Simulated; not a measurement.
# BiBO6: a trial structure relaxed

Aim: relax BiBO6 from this start, KAsF6 type (R-3m, No. 166), and see where it ends.

Program: an electronic-structure code. Level of theory: DFT PBE, scalar-relativistic, plane waves, PAW. These are calculated values, not measurements.

**1. The starting structure**

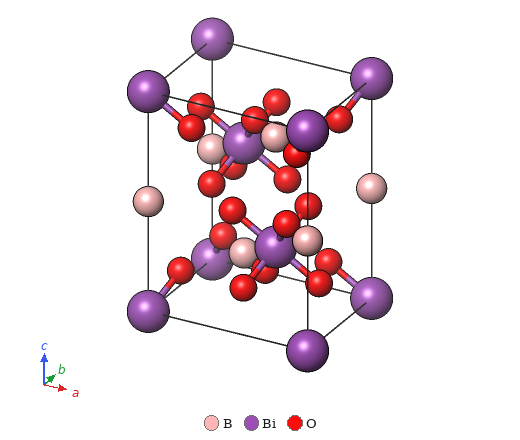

Start, viewed slightly off an axis; boron pink, bismuth purple, oxygen red. Atoms on the faces are drawn again on the opposite ones. The cell drawn here is the conventional one.

As a file:

```cif
data_structure
_symmetry_space_group_name_H-M 'P 1'
_symmetry_Int_Tables_number 1
_cell_length_a 4.2884
_cell_length_b 4.2884
_cell_length_c 4.2884
_cell_angle_alpha 97.698
_cell_angle_beta 97.698
_cell_angle_gamma 97.698
_cell_volume 76.52
loop_
_atom_site_label
_atom_site_type_symbol
_atom_site_fract_x
_atom_site_fract_y
_atom_site_fract_z
_atom_site_occupancy
B1 B 0.50000 0.50000 0.50000 1
Bi1 Bi 0.00000 0.00000 0.00000 1
O1 O 0.26500 0.26500 0.92600 1
O2 O 0.92600 0.26500 0.26500 1
O3 O 0.26500 0.92600 0.26500 1
O4 O 0.07400 0.73500 0.73500 1
O5 O 0.73500 0.73500 0.07400 1
O6 O 0.73500 0.07400 0.73500 1
```

**2. A first look at the start**

The input, input.yaml:

```yaml
crystal:
  lattice:
    - [3.2290751537, 1.8643074092, 2.1184611292]
    - [-3.2290751537, 1.8643074092, 2.1184611292]
    - [0.0, -3.7286148184, 2.1184611292]
  atoms:
    - { symbol: B, position: [0.5, 0.5, 0.5] }
    - { symbol: Bi, position: [0.0, 0.0, 0.0] }
    - { symbol: O, position: [0.265, 0.265, 0.926] }
    - { symbol: O, position: [0.926, 0.265, 0.265] }
    - { symbol: O, position: [0.265, 0.926, 0.265] }
    - { symbol: O, position: [0.074, 0.735, 0.735] }
    - { symbol: O, position: [0.735, 0.735, 0.074] }
    - { symbol: O, position: [0.735, 0.074, 0.735] }
basis:
  ecutwfc: 420
kpoints:
  mp_grid: { grid: [6, 6, 6] }
hamiltonian:
  xc: pbe
scf:
  occupations: { method: gaussian, width: 0.1 }
  lower_state_search: "off"
output:
  forces: true
  stress: true
  eigenvalues: true
```

On the command line:

```sh
dft run input.yaml --threads 1 --pin off --max-ram 2560MiB --backend cpu --events-out ev --progress --plain --runs-dir out
```

Log, shortened:

```text
[...]
SCF converged after 8 iterations
Free energy (F): -15906.330343 eV
[...]
E sigma→0 (E₀):  -15906.310486 eV
Entropy (-TS):   -0.039713 eV (-4.964 meV/atom)
Fermi energy:    7.815335 eV
[...]
--- Forces (eV/Å), atoms counted from 1 ---
  atom   1  B      0.00000000    -0.00000000     0.00000000
  atom   2  Bi    -0.00000000     0.00000000     0.00000000
  atom   3  O     -0.00000000    19.22630068    14.11888678
  atom   4  O    -16.65046481    -9.61315034    14.11888678
  atom   5  O     16.65046481    -9.61315034    14.11888678
  atom   6  O     16.65046481     9.61315034   -14.11888678
  atom   7  O     -0.00000000   -19.22630068   -14.11888678
  atom   8  O    -16.65046481     9.61315034   -14.11888678
[...]
--- Stress (GPa, compression-positive) ---
      158.843967       0.000000       0.000000
        0.000000     158.843967      -0.000000
        0.000000      -0.000000     176.295554
  P = ⅓ Tr σ = 164.6612 GPa (1646.612 kbar)
--- Band table (eV; the first three rows and the last of 32) ---
[...]
```

Run time: 3.5 s. Hardware: 1 thread of Intel Xeon Platinum 8488C (Sapphire Rapids), shared host; peak memory 0.42 GiB.

From the probe: pressure 164.7 GPa, largest force 23.85 eV/Å, gap on this mesh none (metal). Stress or forces are large, so a loose relaxation on a coarse mesh comes first.

**3. Coarse relaxation**

Edit input.yaml of step 2 so:

```diff
@@ -27 +27,6 @@
   eigenvalues: true
+relax:
+  adjacent_minimum: "off"
+  f_tol: 0.04
+  max_steps: 70
+  cell: { stress_tol: 0.4 }
```

On the command line:

```sh
dft run input.yaml --threads 1 --pin off --max-ram 2560MiB --backend cpu --events-out ev --progress --plain --runs-dir out
```

Log:

```text
Warning: RAYON_NUM_THREADS=1 ignored (pool sized by the plan → 1); use --threads N
Engine: dft, x86_64-unknown-linux-gnu
Pseudopotentials: kind: paw
Pseudopotential: B, paw, valence charge 3, recommended cutoff 420 eV (normal), B.paw
Pseudopotential: Bi, paw, valence charge 15, recommended cutoff 420 eV (normal), Bi.paw
Pseudopotential: O, paw, valence charge 6, recommended cutoff 420 eV (normal), O.paw
Functional definition: PBE
  parameter kappa = 0.804
  parameter beta = 0.06672455060314922
  exchange = pbe_x(kappa = kappa, mu = beta*pi^2/3)
  correlation = pbe_c(beta = beta)
Crystal: 8 atoms, lattice volume = 76.519 Å³
Basis set: ecut = 420 eV, 1501 PW (Γ), exchange–correlation on 60×60×60 points (8 copies of the dense FFT grid, shifted against one another)
Bands: 35, of which v1, the nominal top of the filled ones, is band 27 counted from 1 (26 counted from 0)
Symmetry: 12 space group operations
Space group: R-3m (ITA 166), of the structure as read, at distance tolerance 4.2e-5 Å
k-points: 32 of 216
Non-local potential: B, projectors of the file, l = 0: 2, l = 1: 2, l = 2: 1
Non-local potential: Bi, projectors of the file, l = 0: 2, l = 1: 2, l = 2: 2, l = 3: 2
Non-local potential: O, projectors of the file, l = 0: 2, l = 1: 2, l = 2: 1
PAW form: soft (Blöchl's): semilocal exchange-correlation on the pseudo side does not see the compensation charge
PAW one-centre angular grid: B, 110 points (default); XC on 64 Gauss nodes
PAW one-centre angular grid: Bi, 590 points (default); XC on 64 Gauss nodes
PAW one-centre angular grid: O, 110 points (default); XC on 64 Gauss nodes
Initial density: superposition of atomic densities (neutral atoms: chi_scale 0, normalization atom), corrected by the library's trained network
Initial wavefunctions: pseudopotential atomic-orbital guess
Functional: x = pbe(κ = 0.804, μ = 0.2195149727645171), c = pbe(β = 0.06672455060314922)
SCF iter   1: F=—  HF=-15906.709509 eV  |F-HF|=—  |Δ(HF+E_count)|=         —  Δρ=5.58e-2  dr2=1.17e0  ethr=1.77e-3  ⟨swp⟩=6.9  Hψ=5374  notcnv=0  defer=12
preconditioner: auto → Kerker (q_TF=auto, 2.574 Å⁻¹)  [metal: Δε(μ)=0.030 eV  Ē_g=16.043 eV  σ=0.100 eV  W_gap=0.16  n_scr=24 (ndim 8)  ℏωp=31.2 eV  f_vac=0.000  D(μ)=7.38/eV (n_scr^D=98)]
SCF iter   2: F=—  HF=-15906.396523 eV  |F-HF|=—  |Δ(HF+E_count)|=   3.13e-1  Δρ=2.36e-2  dr2=2.01e-1  ethr=1.77e-3  ⟨swp⟩=2.0  Hψ=2362  notcnv=0  defer=64
SCF iter   3: F=—  HF=-15906.331066 eV  |F-HF|=—  |Δ(HF+E_count)|=   6.55e-2  Δρ=3.72e-3  dr2=1.04e-2  ethr=3.72e-4  ⟨swp⟩=2.0  Hψ=2048  notcnv=0  defer=64
SCF iter   4: F=—  HF=-15906.330459 eV  |F-HF|=—  |Δ(HF+E_count)|=   6.08e-4  Δρ=1.28e-3  dr2=1.42e-3  ethr=1.93e-5  ⟨swp⟩=2.7  Hψ=1899  notcnv=0  defer=64
SCF iter   5: F=—  HF=-15906.330544 eV  |F-HF|=—  |Δ(HF+E_count)|=   8.53e-5  Δρ=3.22e-4  dr2=1.12e-4  ethr=2.64e-6  ⟨swp⟩=2.7  Hψ=1774  notcnv=0  defer=64
SCF iter   6: F=—  HF=-15906.330596 eV  |F-HF|=—  |Δ(HF+E_count)|=   5.26e-5  Δρ=9.26e-5  dr2=4.38e-6  ethr=2.07e-7  ⟨swp⟩=2.1  Hψ=1678  notcnv=0  defer=64
SCF iter   7: F=—  HF=-15906.330342 eV  |F-HF|=—  |Δ(HF+E_count)|=   2.54e-4  Δρ=2.05e-5  dr2=2.09e-7  ethr=8.12e-9  ⟨swp⟩=2.0  Hψ=1865  notcnv=0  defer=64
SCF iter   8: F=-15906.330343 eV  HF=-15906.330343 eV  |F-HF|=2.13e-8  |Δ(HF+E_count)|=   3.34e-7  Δρ=6.72e-6  dr2=2.73e-8  ethr=1.85e-10  ⟨swp⟩=13.8  Hψ=6644  notcnv=0
SCF 1 converged in 8 iterations: F = -15906.330343 eV  dr2 = 2.73e-8
relax step   1: F+E_penalty+E_count = -15906.33034252 eV  Δ(F+E_penalty+E_count) = +0.000e0 eV  max|allowed force component| = 1.923e1 eV/Å  Δτ_max = 0.0000 Å  P = +164.661 GPa  Ω = 76.519 Å³  (8 SCF iters, dr2 threshold 1.00e-7 eV, accepted)
[... from here on, the SCF cycles and remarks between the steps are left out ...]
relax step   2: F+E_penalty+E_count = -15926.27478016 eV  Δ(F+E_penalty+E_count) = -1.994e1 eV  max|allowed force component| = 6.167e0 eV/Å  Δτ_max = 0.1522 Å  P = +42.176 GPa  Ω = 88.022 Å³  energy of the carried Pulay correction = -8.153e-2 eV  (7 SCF iters, dr2 threshold 8.00e-7 eV, accepted)
relax step   3: F+E_penalty+E_count = -15931.27991748 eV  Δ(F+E_penalty+E_count) = -5.005e0 eV  max|allowed force component| = 3.201e0 eV/Å  Δτ_max = 0.1502 Å  P = +23.984 GPa  Ω = 82.688 Å³  energy of the carried Pulay correction = -4.518e-2 eV  (7 SCF iters, dr2 threshold 8.00e-7 eV, accepted)
relax step   4: F+E_penalty+E_count = -15933.25027869 eV  Δ(F+E_penalty+E_count) = -1.970e0 eV  max|allowed force component| = 1.820e0 eV/Å  Δτ_max = 0.0756 Å  P = +11.805 GPa  Ω = 83.288 Å³  energy of the carried Pulay correction = -4.939e-2 eV  (6 SCF iters, dr2 threshold 8.00e-7 eV, accepted)
relax step   5: F+E_penalty+E_count = -15934.47905499 eV  Δ(F+E_penalty+E_count) = -1.229e0 eV  max|allowed force component| = 1.108e0 eV/Å  Δτ_max = 0.0771 Å  P = +5.071 GPa  Ω = 84.208 Å³  energy of the carried Pulay correction = -5.578e-2 eV  (6 SCF iters, dr2 threshold 8.00e-7 eV, accepted)
relax step   6: F+E_penalty+E_count = -15935.06916238 eV  Δ(F+E_penalty+E_count) = -5.901e-1 eV  max|allowed force component| = 4.774e-1 eV/Å  Δτ_max = 0.1724 Å  P = +11.047 GPa  Ω = 84.638 Å³  energy of the carried Pulay correction = -5.875e-2 eV  (7 SCF iters, dr2 threshold 8.00e-7 eV, accepted)
relax step   7: F+E_penalty+E_count = -15935.85547649 eV  Δ(F+E_penalty+E_count) = -7.863e-1 eV  max|allowed force component| = 8.167e-1 eV/Å  Δτ_max = 0.1279 Å  P = -5.644 GPa  Ω = 94.379 Å³  energy of the carried Pulay correction = -1.219e-1 eV  (6 SCF iters, dr2 threshold 8.00e-7 eV, accepted)
relax step   8: F+E_penalty+E_count = -15937.23316619 eV  Δ(F+E_penalty+E_count) = -1.378e0 eV  max|allowed force component| = 1.400e0 eV/Å  Δτ_max = 0.1954 Å  P = -9.178 GPa  Ω = 99.211 Å³  energy of the carried Pulay correction = -1.507e-1 eV  (6 SCF iters, dr2 threshold 8.00e-7 eV, accepted)
relax step   9: F+E_penalty+E_count = -15938.34869132 eV  Δ(F+E_penalty+E_count) = -1.116e0 eV  max|allowed force component| = 4.524e-1 eV/Å  Δτ_max = 0.1903 Å  P = -4.762 GPa  Ω = 99.130 Å³  energy of the carried Pulay correction = -1.502e-1 eV  (6 SCF iters, dr2 threshold 8.00e-7 eV, accepted)
relax step  10: F+E_penalty+E_count = -15938.69617269 eV  Δ(F+E_penalty+E_count) = -3.475e-1 eV  max|allowed force component| = 8.340e-1 eV/Å  Δτ_max = 0.0512 Å  P = -3.386 GPa  Ω = 96.898 Å³  energy of the carried Pulay correction = -1.371e-1 eV  (6 SCF iters, dr2 threshold 8.00e-7 eV, accepted)
relax step  11: F+E_penalty+E_count = -15939.44523421 eV  Δ(F+E_penalty+E_count) = -7.491e-1 eV  max|allowed force component| = 7.633e-1 eV/Å  Δτ_max = 0.1919 Å  P = -16.449 GPa  Ω = 100.556 Å³  energy of the carried Pulay correction = -1.584e-1 eV  (7 SCF iters, dr2 threshold 8.00e-7 eV, accepted)
relax step  12: F+E_penalty+E_count = -15940.58686006 eV  Δ(F+E_penalty+E_count) = -1.142e0 eV  max|allowed force component| = 4.070e-1 eV/Å  Δτ_max = 0.1462 Å  P = -13.906 GPa  Ω = 93.668 Å³  energy of the carried Pulay correction = -1.175e-1 eV  (7 SCF iters, dr2 threshold 8.00e-7 eV, accepted)
relax step  13: F+E_penalty+E_count = -15941.34441161 eV  Δ(F+E_penalty+E_count) = -7.576e-1 eV  max|allowed force component| = 5.162e-1 eV/Å  Δτ_max = 0.0965 Å  P = -3.602 GPa  Ω = 85.376 Å³  energy of the carried Pulay correction = -6.379e-2 eV  (7 SCF iters, dr2 threshold 8.00e-7 eV, accepted)
relax step  14: F+E_penalty+E_count = -15941.83151829 eV  Δ(F+E_penalty+E_count) = -4.871e-1 eV  max|allowed force component| = 5.158e-1 eV/Å  Δτ_max = 0.1946 Å  P = +0.166 GPa  Ω = 80.591 Å³  energy of the carried Pulay correction = -3.022e-2 eV  (7 SCF iters, dr2 threshold 8.00e-7 eV, accepted)
relax step  15: F+E_penalty+E_count = -15941.87669063 eV  Δ(F+E_penalty+E_count) = -4.517e-2 eV  max|allowed force component| = 1.153e0 eV/Å  Δτ_max = 0.1938 Å  P = +3.697 GPa  Ω = 78.247 Å³  energy of the carried Pulay correction = -1.302e-2 eV  (7 SCF iters, dr2 threshold 8.00e-7 eV, accepted)
relax step  16: F+E_penalty+E_count = -15942.33497841 eV  Δ(F+E_penalty+E_count) = -4.583e-1 eV  max|allowed force component| = 3.381e-1 eV/Å  Δτ_max = 0.1459 Å  P = -4.175 GPa  Ω = 79.710 Å³  energy of the carried Pulay correction = -2.382e-2 eV  (7 SCF iters, dr2 threshold 8.00e-7 eV, accepted)
relax step  17: F+E_penalty+E_count = -15942.47078860 eV  Δ(F+E_penalty+E_count) = -1.358e-1 eV  max|allowed force component| = 1.235e-1 eV/Å  Δτ_max = 0.0224 Å  P = -2.914 GPa  Ω = 78.596 Å³  energy of the carried Pulay correction = -1.562e-2 eV  (6 SCF iters, dr2 threshold 8.00e-7 eV, accepted)
relax step  18: F+E_penalty+E_count = -15942.49168935 eV  Δ(F+E_penalty+E_count) = -2.090e-2 eV  max|allowed force component| = 5.347e-2 eV/Å  Δτ_max = 0.0054 Å  P = -0.053 GPa  Ω = 77.492 Å³  energy of the carried Pulay correction = -7.369e-3 eV  (6 SCF iters, dr2 threshold 8.00e-7 eV, accepted)
relax step  19: F+E_penalty+E_count = -15942.49414715 eV  Δ(F+E_penalty+E_count) = -2.458e-3 eV  max|allowed force component| = 7.554e-4 eV/Å  Δτ_max = 0.0039 Å  P = -0.000 GPa  Ω = 77.296 Å³  energy of the carried Pulay correction = -5.890e-3 eV  (6 SCF iters, dr2 threshold 1.79e-7 eV, accepted)
relax step  20: F+E_penalty+E_count = -15942.54808720 eV  Δ(F+E_penalty+E_count) = -5.394e-2 eV  max|allowed force component| = 7.019e-3 eV/Å  Δτ_max = 0.0000 Å  P = +0.686 GPa  Ω = 77.296 Å³  stress off target by 2.54e0 GPa  SCF on the basis re-selected at this cell (its energy is not comparable with the rows above)  (6 SCF iters)
relax step  21: F+E_penalty+E_count = -15942.55131502 eV  Δ(F+E_penalty+E_count) = -3.228e-3 eV  max|allowed force component| = 1.916e-2 eV/Å  Δτ_max = 0.0019 Å  P = +0.249 GPa  Ω = 77.574 Å³  energy of the carried Pulay correction = -2.774e-3 eV  (6 SCF iters, dr2 threshold 8.00e-7 eV, accepted)
relax step  22: F+E_penalty+E_count = -15942.55427963 eV  Δ(F+E_penalty+E_count) = -2.965e-3 eV  max|allowed force component| = 1.889e-2 eV/Å  Δτ_max = 0.0000 Å  P = +0.285 GPa  Ω = 77.574 Å³  stress off target by 2.98e-1 GPa  SCF on the basis re-selected at this cell (its energy is not comparable with the rows above)  (6 SCF iters)
basis re-selected at this cell: Δ(F+E_penalty+E_count) = -2.965e-3 eV, ΔP = +0.035 GPa vs the last step (what re-selecting the basis moved, of the pressure what is left beyond the Pulay correction that the steps carried, after the strain that the cell walked since its last selection, with what the two solves' SCF thresholds leave and, on support functions, any second-order correction that the steps lacked; it is no measure of the basis error at this ecutwfc). This SCF's stress stands 2.98e-1 GPa from its target on what of the cell is left free (relax.cell.stress_tol is 4.00e-1 GPa) and its largest allowed force component is 1.89e-2 eV/Å (relax.f_tol is 4.00e-2 eV/Å): within both
SCF converged after 6 iterations
Free energy (F): -15942.554280 eV
Harris-Foulkes:  -15942.554280 eV  (|F-HF|=7.28e-12)
Internal energy: -15942.543843 eV  (E = F + TS)
E sigma→0 (E₀):  -15942.549061 eV
Entropy (-TS):   -0.010437 eV (-1.305 meV/atom)
Fermi energy:    8.450327 eV
--- Per-component energies (eV) ---
  E_band       = -93.824559
  E_kinetic    = 1379.371759
  E_local      = -2939.470610  (includes V_loc(G=0)·N_el)
  E_nonlocal   = 866.672109
  E_hartree    = 917.901816
  E_xc         = -619.324318
  E_vxc        = -738.299995  (∫ρ·V_xc dr)
  E_paw        = -11684.886620  (= ΣΔE_a)
  E_vpaw       = -497.914730  (= ΣTr[D̂ρ^β])
  E_aug_tail   = 0.013250  (compensation charges beyond the density's cutoff)
  E_ewald      = -3862.821230
  E_smearing   = -0.010437  (= −TS)
  E_closure    = 0.000000  (closes the sum)
  Σ components = -15942.554280   (vs F -15942.554280, Δ=0.00e0)
--- Forces (eV/Å), atoms counted from 1 ---
  atom   1  B      0.00000000     0.00000000     0.00000000
  atom   2  Bi    -0.00000000     0.00000000     0.00000000
  atom   3  O      0.00000000    -0.00743675     0.01889024
  atom   4  O      0.00644042     0.00371838     0.01889024
  atom   5  O     -0.00644042     0.00371838     0.01889024
  atom   6  O     -0.00644042    -0.00371838    -0.01889024
  atom   7  O      0.00000000     0.00743675    -0.01889024
  atom   8  O      0.00644042    -0.00371838    -0.01889024
  max |Σ_I F_I| component: 1.04e-17 eV/Å
--- Stress (GPa, compression-positive) ---
        0.298365       0.000000       0.000000
        0.000000       0.298365       0.000000
        0.000000       0.000000       0.256919
  P = ⅓ Tr σ = 0.2845 GPa (2.845 kbar)
--- Band table (eV; the first three rows and the last of 32) ---
  k-point 0: bands = ["-13.8425", "-13.8352", "-13.8352", "-13.7834", "-13.7834", "-12.4290", "-10.0157", "-8.8086", "-8.8086", "-7.7052", "-7.7052", "-2.3486", "3.2393", "3.2393", "3.4532", "4.0717", "4.2811", "4.2811", "4.5866", "5.3826", "5.3826", "6.0231", "6.1430", "6.3751", "6.3751", "7.9256", "7.9256", "8.5471", "8.5471", "9.8646", "12.4769", "15.8076", "15.8076", "19.3914", "20.9256"]
[... 3 lines left out ...]
--- Relaxed structure (20 steps of the walk, 20 accepted, 2 SCFs on fresh bases) ---
  F+E_penalty+E_count = -15942.55427963 eV   max|allowed force component| = 1.889e-2 eV/Å   (the final SCF, on the basis selected at the relaxed cell)
  cell:  # Å, volume = 77.5736 Å³
    - [3.1137516735724993, 1.7977253669267301, 2.309698570044989]
    - [-3.1137516735724993, 1.7977253669267301, 2.309698570044989]
    - [-4.468638277206371e-34, -3.5954507338534607, 2.309698570044989]
  atoms:
    - { symbol: B, position: [0.49999999999999994, 0.49999999999999994, 0.5] }
    - { symbol: Bi, position: [-9.753673450119819e-18, -1.0192263145437022e-17, -8.125614183044018e-18] }
    - { symbol: O, position: [0.22964080420691976, 0.22964080420691976, 0.5640617839807518] }
    - { symbol: O, position: [0.564061783980752, 0.22964080420691985, 0.22964080420691987] }
    - { symbol: O, position: [0.22964080420691974, 0.5640617839807519, 0.22964080420691976] }
    - { symbol: O, position: [0.4359382160192481, 0.7703591957930803, 0.7703591957930802] }
    - { symbol: O, position: [0.7703591957930802, 0.7703591957930802, 0.4359382160192483] }
    - { symbol: O, position: [0.7703591957930803, 0.4359382160192481, 0.7703591957930802] }
```

It took 80 s on 1 thread of Intel Xeon Platinum 8488C (Sapphire Rapids), shared host; peak memory 0.42 GiB.

The steps of the relaxation:

| step | energy from step 1 (eV/cell) | largest force component (eV/Å) | pressure (GPa) | volume (Å³) |
| --- | --- | --- | --- | --- |
| 1 | 0.0000 | 19.2263 | 164.66 | 76.52 |
| 2 | -19.9444 | 6.1666 | 42.18 | 88.02 |
| 3 | -24.9496 | 3.2009 | 23.98 | 82.69 |
| 4 | -26.9199 | 1.8199 | 11.80 | 83.29 |
| 5 | -28.1487 | 1.1078 | 5.07 | 84.21 |
| 6 | -28.7388 | 0.4774 | 11.05 | 84.64 |
| 7 | -29.5251 | 0.8167 | -5.64 | 94.38 |
| 8 | -30.9028 | 1.3999 | -9.18 | 99.21 |
| 9 | -32.0183 | 0.4524 | -4.76 | 99.13 |
| 10 | -32.3658 | 0.8340 | -3.39 | 96.90 |
| 11 | -33.1149 | 0.7633 | -16.45 | 100.56 |
| 12 | -34.2565 | 0.4070 | -13.91 | 93.67 |
| 13 | -35.0141 | 0.5162 | -3.60 | 85.38 |
| 14 | -35.5012 | 0.5158 | 0.17 | 80.59 |
| 15 | -35.5463 | 1.1526 | 3.70 | 78.25 |
| 16 | -36.0046 | 0.3381 | -4.17 | 79.71 |
| 17 | -36.1404 | 0.1235 | -2.91 | 78.60 |
| 18 | -36.1613 | 0.0535 | -0.05 | 77.49 |
| 19 | -36.1638 | 0.0008 | 0.00 | 77.30 |
| 20 | -36.2177 | 0.0070 | 0.69 | 77.30 |
| 21 | -36.2210 | 0.0192 | 0.25 | 77.57 |
| 22 | -36.2239 | 0.0189 | 0.28 | 77.57 |

Step 1 is the start. Steps 20, 22 each repeat the geometry before them on a plane-wave basis chosen anew, so the energy can jump there without any move.

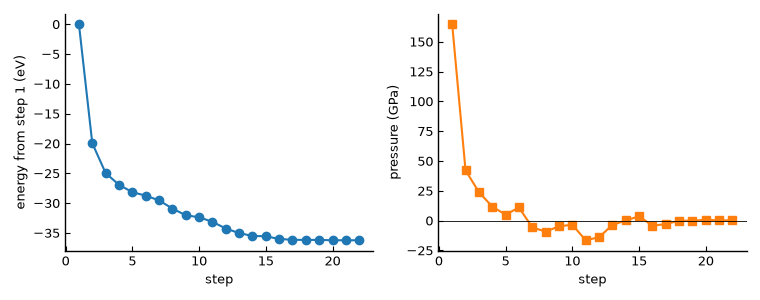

Energy and pressure along the relaxation.

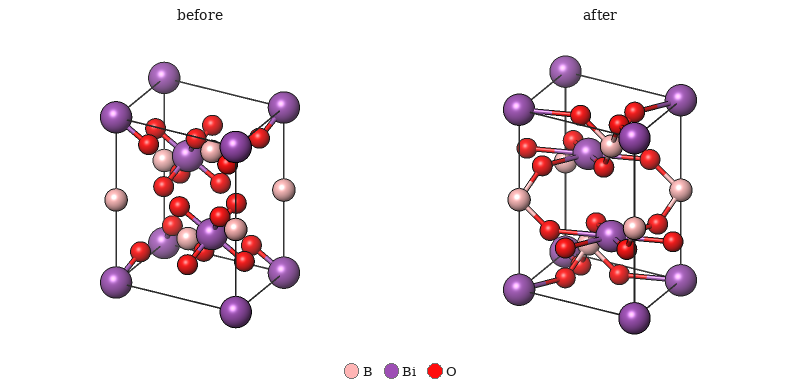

The structure before (left) and after (right) the relaxation, drawn at the same scale.

Lengths and angles in the start's conventional setting:

|  | before | after | change |
| --- | --- | --- | --- |
| a (Å) | 6.458 | 6.228 | -3.6 % |
| b (Å) | 6.458 | 6.228 | -3.6 % |
| c (Å) | 6.355 | 6.929 | +9.0 % |
| volume (Å³/atom) | 9.56 | 9.70 | +1.4 % |
| shortest distance (Å) | 1.591 | 1.630 | +2.5 % |
| space group (0.01 Å) | R-3m | R-3m | same |

Forces and stress were held to the start's 12 operations: a distortion of lower symmetry was not tested.

[end of part 1 of 3]
